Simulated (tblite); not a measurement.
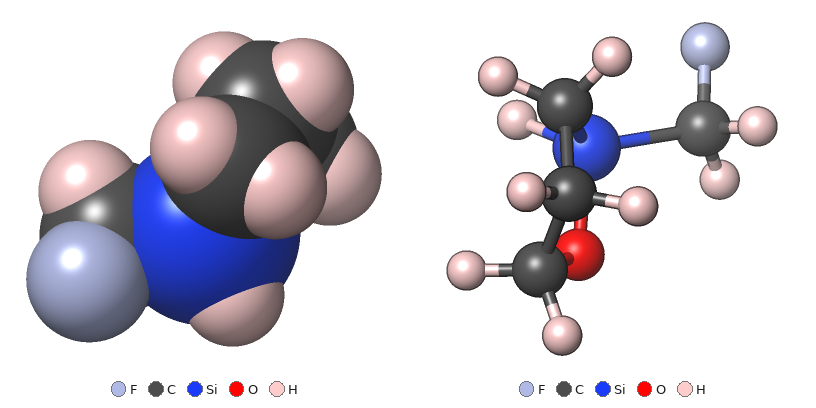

Both panels show the same species.

Computed geometry: GFN2-xTB optimisation. A GFN2-xTB frequency run at this geometry shows a minimum.

Identify the structure.

The molecule is C₄H₉FOSi. SMILES: `FC[Si@@H]1CCCO1`. Independent rings (smallest set): 1 of 5 members. Among its groups: C–F bond, Si–H bond, Si–O bond. The point group is C1. Coordination, clear cases only: 4 C tetrahedral; 1 O bent.

The GFN2-xTB harmonic vibrations run behind this (16 atoms in its input) took 0.86 s (wall time) on one thread of AMD EPYC 7R43, with a peak memory of 0.18 GiB. The host was shared with other jobs, which can slow a run.
